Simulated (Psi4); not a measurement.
# Run report: GeHF3, single-point calculation

- system: GeHF3
- method: B3LYP/def2-TZVP, RKS (Psi4 1.11)

The geometry comes from this level: PBE0-D4/def2-TZVP.

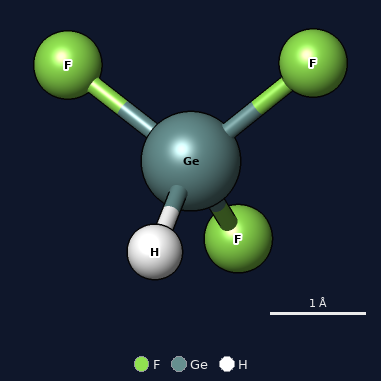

**Figure 1.** The structure (ball-and-stick view, seen at a tilt). Sticks mark near contacts. Bond lengths as drawn: F–Ge 1.71 Å and Ge–H 1.52 Å.

Input file (input.inp):
```
memory 1.6 GB

molecule mol {
  F     -0.249800    -0.734100     1.483000
  Ge     0.095600    -0.008700    -0.023300
  F     -0.673100     1.515700    -0.011300
  F     -0.708100    -0.944000    -1.204000
  H      1.585200     0.097300    -0.285700
  symmetry c1
}

set globals {
  basis def2-TZVP
  puream true
  scf_type pk
  dft_radial_points 150
  dft_spherical_points 974
}

energy_value, wavefunction = energy('b3lyp', return_wfn=True)
```

Hardware: 1 thread of AMD EPYC (Zen 5), 16 GiB of memory available, shared host.

Command:
```bash
psi4 -i input.inp -o input.out -n 1
```

Output:
```
Psi4 1.11 release

   => Loading Basis Set <=

    Name: DEF2-TZVP
    Role: ORBITAL
    Keyword: BASIS

         ---------------------------------------------------------
                                   SCF
                              RKS Reference
                        1 Threads,   1525 MiB Core
         ---------------------------------------------------------

  ==> Geometry <==

    Molecular point group: c1
    Full point group: C1

    Geometry (in Angstrom), charge = 0, multiplicity = 1:

       Center              X                  Y                   Z               Mass
    ------------   -----------------  -----------------  -----------------  -----------------
         F           -0.080597346921    -0.706581218711     1.459686815711    18.998403162730
         GE           0.264802653079     0.018818781289    -0.046613184289    73.921177761000
         F           -0.503897346921     1.543218781289    -0.034613184289    18.998403162730
         F           -0.538897346921    -0.916481218711    -1.227313184289    18.998403162730
         H            1.754402653079     0.124818781289    -0.309013184289     1.007825032230

  Running in c1 symmetry.

  Rotational constants: A =      0.19187  B =      0.19186  C =      0.11872 [cm^-1]
  Rotational constants: A =   5752.20728  B =   5751.95552  C =   3559.20923 [MHz]
  Nuclear repulsion =  331.339371609380521

  Charge       = 0
  Multiplicity = 1
  Electrons    = 60
  Nalpha       = 30
  Nbeta        = 30

  ==> Algorithm <==

  SCF Algorithm Type is PK.
  DIIS enabled.
  MOM disabled.
  Fractional occupation disabled.
  Guess Type is SAD.
  Energy threshold   = 1.00e-06
  Density threshold  = 1.00e-06
  Integral threshold = 1.00e-12

  ==> Primary Basis <==

  Basis Set: DEF2-TZVP
    Blend: DEF2-TZVP
    Number of shells: 53
    Number of basis functions: 147
    Number of Cartesian functions: 169
    Spherical Harmonics?: true
    Max angular momentum: 3

  ==> DFT Potential <==

   => LibXC <=

    Version 7.1.2

   => Composite Functional: B3LYP <=

    B3LYP Hyb-GGA Exchange-Correlation Functional

    Deriv               =              1
    GGA                 =           TRUE
    Meta                =          FALSE

    Exchange Hybrid     =           TRUE
    MP2 Hybrid          =          FALSE

   => Exchange Functionals <=

    0.0800   Slater exchange
    0.7200         Becke 88

   => Exact (HF) Exchange <=

    0.2000               HF

   => Correlation Functionals <=

    0.1900   Vosko, Wilk & Nusair (VWN5_RPA)
    0.8100   Lee, Yang & Parr

   => LibXC Density Thresholds  <==

    XC_HYB_GGA_XC_B3LYP:  1.00E-15

   => Molecular Quadrature <=

    Radial Scheme          =       TREUTLER
    Pruning Scheme         =           NONE
    Nuclear Scheme         =       TREUTLER

    Blocking Scheme        =         OCTREE
    BS radius alpha        =              1
    Pruning alpha          =              1
    Radial Points          =            150
    Spherical Points       =            974
    Total Points           =         693567
    Total Blocks           =           4799
    Max Points             =            256
    Max Functions          =            141
    Weights Tolerance      =       1.00E-15

  ==> Integral Setup <==

  Using in-core PK algorithm.
   Calculation information:
      Number of atoms:                   5
      Number of AO shells:              53
      Number of primitives:            104
      Number of atomic orbitals:       169
      Number of basis functions:       147

      Integral cutoff                 1.00e-12
      Number of threads:                 1

  Performing in-core PK
  Using 118341762 doubles for integral storage.
  We computed 843815 shell quartets total.
  Whereas there are 1024596 unique shell quartets.

  ==> DiskJK: Disk-Based J/K Matrices <==

    J tasked:                  Yes
    K tasked:                  Yes
    wK tasked:                  No
    Memory [MiB]:             1029
    Schwarz Cutoff:          1E-12

  Cached 5.6% of DFT collocation blocks in 0.111 [GiB].

  Minimum eigenvalue in the overlap matrix is 7.3804614699E-03.
  Reciprocal condition number of the overlap matrix is 1.6350247473E-03.
    Using symmetric orthogonalization.

  ==> Pre-Iterations <==

  SCF Guess: Superposition of Atomic Densities via on-the-fly atomic UHF (no occupation information).

   -------------------------
    Irrep   Nso     Nmo
   -------------------------
     A        147     147
   -------------------------
    Total     147     147
   -------------------------

  ==> Iterations <==

                        Total Energy        Delta E     RMS |[F,P]|

   @RKS iter SAD: -2373.98912673702080   -2.37399e+03   0.00000e+00
   @RKS iter   1: -2376.11205109132288   -2.12292e+00   2.01424e-02 ADIIS/DIIS
   @RKS iter   2: -2374.30691791641902    1.80513e+00   3.43258e-02 ADIIS/DIIS
   @RKS iter   3: -2377.41800641762575   -3.11109e+00   1.90719e-03 ADIIS/DIIS
   @RKS iter   4: -2377.41926640716383   -1.25999e-03   1.47049e-03 ADIIS/DIIS
   @RKS iter   5: -2377.43212385847482   -1.28575e-02   6.30923e-05 DIIS
   @RKS iter   6: -2377.43214952118751   -2.56627e-05   1.53409e-05 DIIS
   @RKS iter   7: -2377.43215166380105   -2.14261e-06   1.20324e-06 DIIS
   @RKS iter   8: -2377.43215167326707   -9.46602e-09   3.36140e-07 DIIS
  Energy and wave function converged.

  ==> Post-Iterations <==

   Electrons on quadrature grid:
      Ntotal   =   59.9999999068 ; deviation = -9.322e-08

    Orbital Energies [Eh]
    ---------------------

    Doubly Occupied:

       1A   -398.834524     2A    -49.869716     3A    -44.391212
       4A    -44.391211     5A    -44.390391     6A    -24.692330
       7A    -24.692297     8A    -24.692287     9A     -6.313302
      10A     -4.486150    11A     -4.486150    12A     -4.483207
      13A     -1.327730    14A     -1.327721    15A     -1.311861
      16A     -1.306891    17A     -1.306890    18A     -1.206083
      19A     -1.168450    20A     -1.168427    21A     -0.613913
      22A     -0.501804    23A     -0.501789    24A     -0.495342
      25A     -0.448635    26A     -0.448630    27A     -0.434615
      28A     -0.434597    29A     -0.427068    30A     -0.408393

    Virtual:

      31A     -0.032607    32A      0.005591    33A      0.005605
      34A      0.076377    35A      0.161776    36A      0.229843
      37A      0.229845    38A      0.235384    39A      0.259781
      40A      0.259789    41A      0.349647    42A      0.359019
      43A      0.359048    44A      0.432883    45A      0.536784
      46A      0.554018    47A      0.554024    48A      0.617984
      49A      0.617998    50A      0.630835    51A      0.698166
      52A      0.698174    53A      0.735018    54A      0.841062
      55A      0.841066    56A      0.912760    57A      0.969898
      58A      0.969908    59A      0.990463    60A      0.992682
      61A      0.992703    62A      1.012932    63A      1.012950
      64A      1.068838    65A      1.163740    66A      1.255215
      67A      1.255240    68A      1.378408    69A      1.778904
      70A      1.778916    71A      1.923862    72A      1.970259
      73A      1.970269    74A      2.036844    75A      2.036856
      76A      2.055830    77A      2.112781    78A      2.255533
      79A      2.255551    80A      2.294532    81A      2.391492
      82A      2.411210    83A      2.411268    84A      2.443029
      85A      2.513036    86A      2.513059    87A      2.636438
      88A      2.636468    89A      2.656975    90A      2.769255
      91A      2.769273    92A      2.810481    93A      3.249979
      94A      3.264148    95A      3.264171    96A      3.296919
      97A      3.323728    98A      3.323760    99A      3.435125
     100A      3.522880   101A      3.522964   102A      3.921275
     103A      4.002326   104A      4.002340   105A      4.372724
     106A      4.932551   107A      4.932603   108A      5.775125
     109A      6.815162   110A      6.825044   111A      6.825064
     112A      6.841633   113A      6.841634   114A      6.845210
     115A      6.845232   116A      6.845308   117A      6.847041
     118A      6.849146   119A      6.849158   120A      6.866941
     121A      6.890704   122A      6.890742   123A      6.903177
     124A      6.903188   125A      6.905668   126A      6.909751
     127A      6.945421   128A      6.950334   129A      6.950337
     130A      8.221739   131A      8.230169   132A      8.230186
     133A      8.269909   134A      8.269919   135A      8.313558
     136A      8.506982   137A      8.507676   138A      8.507721
     139A      8.557727   140A      8.584150   141A      8.584184
     142A      8.787441   143A      8.881133   144A      8.881153
     145A     56.769851   146A     56.891430   147A     56.891448

    Final Occupation by Irrep:
              A
    DOCC [    30 ]
    NA   [    30 ]
    NB   [    30 ]

  @RKS Final Energy: -2377.43215167326707

   => Energetics <=

    Nuclear Repulsion Energy =            331.3393716093805210
    One-Electron Energy =               -3973.2484681938367430
    Two-Electron Energy =                1353.8764711965297920
    DFT Exchange-Correlation Energy =     -89.3995262853410821
    Empirical Dispersion Energy =           0.0000000000000000
    VV10 Nonlocal Energy =                  0.0000000000000000
    Total Energy =                      -2377.4321516732675263

Computation Completed

Properties will be evaluated at   0.000000,   0.000000,   0.000000 [a0]

Properties computed using the SCF density matrix

 Multipole Moments:

 ------------------------------------------------------------------------------------
     Multipole            Electronic (a.u.)      Nuclear  (a.u.)        Total (a.u.)
 ------------------------------------------------------------------------------------

 L = 1.  Multiply by 2.5417464519 to convert [e a0] to [Debye]
 Dipole X            :          0.7238525            0.2221547            0.9460071
 Dipole Y            :          0.0512030            0.0159245            0.0671275
 Dipole Z            :         -0.1271004           -0.0392894           -0.1663898
 Magnitude           :                                                    0.9628713

 ------------------------------------------------------------------------------------

	total time  =         22 seconds =       0.37 minutes

    Psi4 run time: 0:00:21.97
```

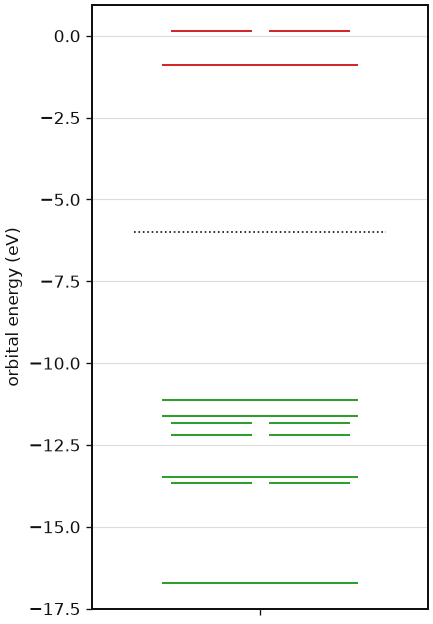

**Figure 2.** Orbital energies near the frontier; the dotted line parts filled from empty levels, and levels within 0.02 eV of each other stand side by side. Highest filled −11.11 eV, lowest empty −0.89 eV, 10.22 eV apart.

Key numbers:

```csv
quantity,value
outcome,converged
total energy,−2377.432152 hartree
basis functions,147
HOMO,−11.11 eV
LUMO,−0.89 eV
dipole moment,2.45 D
wall time,23 s
peak memory,1.3 GiB
```
